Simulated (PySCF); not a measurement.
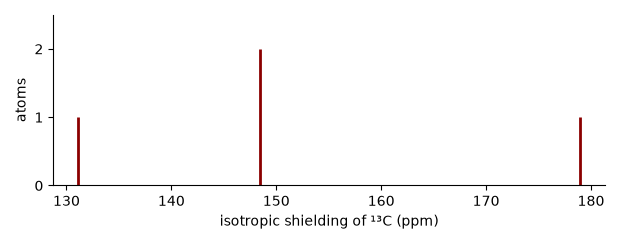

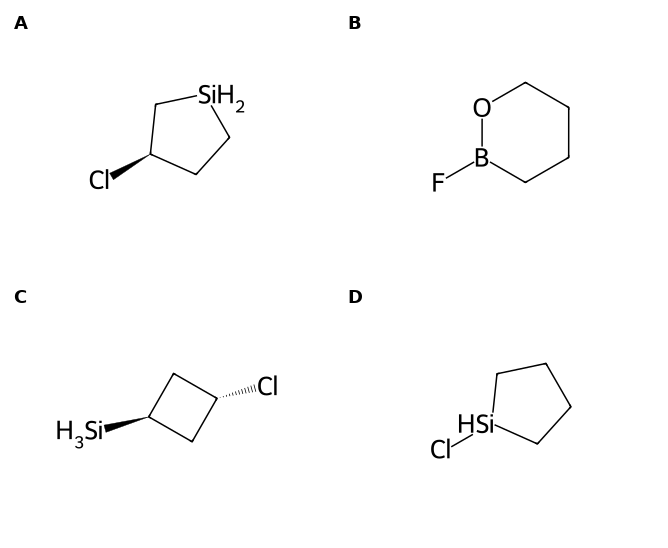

The sticks are computed shieldings of one of the molecules, for one fixed geometry (GFN2-xTB) with near-equal lines merged to their mean. Low shielding means a high chemical shift. Method: GIAO PBE0/pcSseg-1 NMR shielding, non-relativistic, gas phase (PySCF 2.14.0).

Match the spectrum to a structure.

C, `[SiH3][C@H]1C[C@H](Cl)C1`. Its 4 C atoms give lines at 131.1, 148.4 (2 atoms), 178.9 ppm.

The geometry is semi-empirical. Around B, Si such bond lengths and angles can be off by a tenth of an ångström or more and by several degrees, and values that hang on the shape move with them.

Run times: 4 timed runs behind this (PBE0/pcSseg-1 NMR shielding; inputs of 15 atoms) took 37 to 47 s of wall time each, on one thread of Arm Neoverse N1. The hosts were shared, so the times are rough.
